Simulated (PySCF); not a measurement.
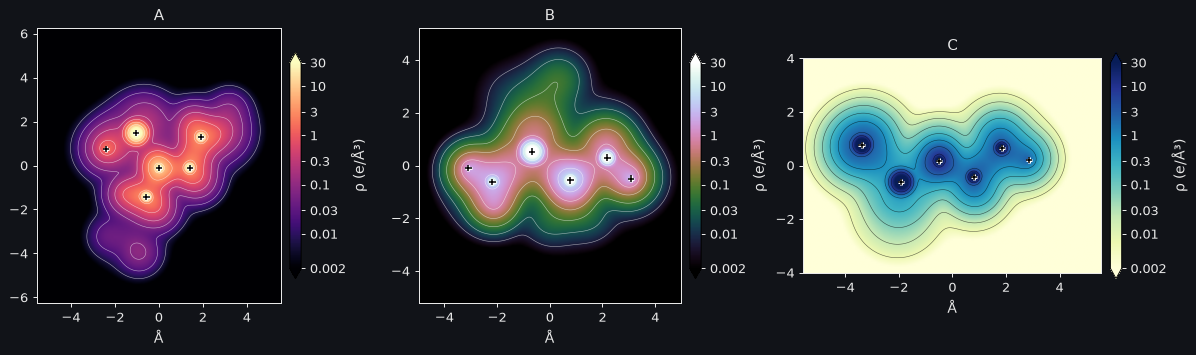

The total electron density of 3 systems, each on a plane through atoms (crosses mark nuclei in the plane).

Computed with PBE0/pcSseg-1, SCF density, gas phase, non-relativistic in PySCF 2.14.0.

System 1: C6H14AlFO, the plane of atoms C3, O5 and Al6. Geometry: GFN2-xTB.

```yaml
atoms:
  - { symbol: C, position_ang: [-3.0232, 0.7552, 1.5397] }
  - { symbol: C, position_ang: [-2.2555, -0.2462, 1.1535] }
  - { symbol: C, position_ang: [-0.7621, -0.1811, 1.1822] }
  - { symbol: F, position_ang: [-0.2906, -1.0084, 2.1898] }
  - { symbol: O, position_ang: [-0.2214, -0.6331, -0.0108] }
  - { symbol: Al, position_ang: [-1.2969, -1.3543, -1.4182] }
  - { symbol: C, position_ang: [1.1999, -0.4906, -0.1246] }
  - { symbol: C, position_ang: [1.5966, 0.9040, -0.5958] }
  - { symbol: C, position_ang: [3.1037, 1.0000, -0.7992] }
  - { symbol: H, position_ang: [-2.6137, 1.6984, 1.8652] }
  - { symbol: H, position_ang: [-4.0952, 0.6729, 1.5318] }
  - { symbol: H, position_ang: [-2.6470, -1.2063, 0.8423] }
  - { symbol: H, position_ang: [-0.3970, 0.8254, 1.4440] }
  - { symbol: H, position_ang: [-2.2892, -0.1359, -1.5683] }
  - { symbol: H, position_ang: [-1.8338, -2.6813, -0.7594] }
  - { symbol: H, position_ang: [-0.1337, -1.4753, -2.4686] }
  - { symbol: H, position_ang: [1.6653, -0.7447, 0.8329] }
  - { symbol: H, position_ang: [1.4980, -1.2291, -0.8721] }
  - { symbol: H, position_ang: [1.2791, 1.6546, 0.1321] }
  - { symbol: H, position_ang: [1.0743, 1.1007, -1.5353] }
  - { symbol: H, position_ang: [3.3763, 1.9997, -1.1259] }
  - { symbol: H, position_ang: [3.4315, 0.2898, -1.5536] }
  - { symbol: H, position_ang: [3.6298, 0.7856, 0.1285] }
```

System 2: C3H16BNSi2, the plane of atoms N2, B1 and H8. Geometry: GFN2-xTB.

| atom | x (Å) | y (Å) | z (Å) |
| --- | --- | --- | --- |
| B | -1.9136 | 0.8773 | -0.7200 |
| N | -1.1096 | -0.2477 | 0.1770 |
| C | -1.4230 | -0.0669 | 1.5888 |
| Si | 0.6687 | -0.2563 | -0.2138 |
| C | 0.7707 | -1.1957 | -1.8711 |
| C | 1.4569 | -1.4061 | 1.1048 |
| Si | 1.4550 | 1.9313 | -0.1546 |
| H | -3.0732 | 0.7426 | -0.4726 |
| H | -1.6649 | 0.6450 | -1.8644 |
| H | -1.4851 | 1.9419 | -0.3751 |
| H | -1.5448 | -1.1105 | -0.1345 |
| H | -1.0153 | -0.8722 | 2.2036 |
| H | -1.0059 | 0.8808 | 1.9238 |
| H | -2.5028 | -0.0237 | 1.7254 |
| H | 1.7938 | -1.2262 | -2.2336 |
| H | 0.1698 | -0.7019 | -2.6281 |
| H | 0.4230 | -2.2242 | -1.7938 |
| H | 2.4696 | -1.6583 | 0.8071 |
| H | 0.9168 | -2.3423 | 1.2309 |
| H | 1.5223 | -0.9276 | 2.0778 |
| H | 1.1889 | 2.6924 | -1.3710 |
| H | 0.9765 | 2.6904 | 1.0061 |
| H | 2.9213 | 1.8849 | -0.0027 |

System 3: C2H5Cl3OSi (SMILES CCO[Si](Cl)(Cl)Cl), the plane of atoms Si1, O2 and C3. Geometry: PBE0-D3(BJ)/def2-SVP.

```yaml
atoms:
  - { symbol: Si, position_ang: [0.8846, -0.0555, -1.8224] }
  - { symbol: O, position_ang: [0.6444, -0.0505, -0.2130] }
  - { symbol: C, position_ang: [-0.6134, 0.0043, 0.4440] }
  - { symbol: C, position_ang: [-0.3893, 0.0350, 1.9342] }
  - { symbol: H, position_ang: [-1.1621, 0.9033, 0.1111] }
  - { symbol: H, position_ang: [-1.2152, -0.8759, 0.1549] }
  - { symbol: H, position_ang: [-1.3518, 0.0841, 2.4646] }
  - { symbol: H, position_ang: [0.1460, -0.8675, 2.2639] }
  - { symbol: H, position_ang: [0.2112, 0.9124, 2.2160] }
  - { symbol: Cl, position_ang: [2.8883, -0.0924, -2.1430] }
  - { symbol: Cl, position_ang: [0.0632, 1.6109, -2.6776] }
  - { symbol: Cl, position_ang: [0.0097, -1.6909, -2.6818] }
```

Match each panel to its system.

Panel A is system 1, C6H14AlFO: the plane holds C, O, Al and H. C–O (1.39 Å): ρ at the midpoint is about 2.2 e/Å³, with its minimum of 1.9 e/Å³ about 0.5 Å from C. Panel B is system 2, C3H16BNSi2: the plane holds B, N, Si, C and H. B–N (1.65 Å): the density is about 1.1 e/Å³ at the midpoint. Panel C is system 3, C2H5Cl3OSi: the plane holds Si, O, C, H and Cl. C–O (1.42 Å): the density is about 1.9 e/Å³ at the midpoint, with its minimum of 1.6 e/Å³ about 0.5 Å from C.

Time and hardware: 3 timed runs behind this (PBE0/pcSseg-1 NMR shielding; inputs of 12 to 23 atoms) took 22 s to 1.8 min of wall time each, on one thread of Arm Neoverse N1 or Arm Neoverse V2. The hosts were shared with other jobs, which can slow a run.
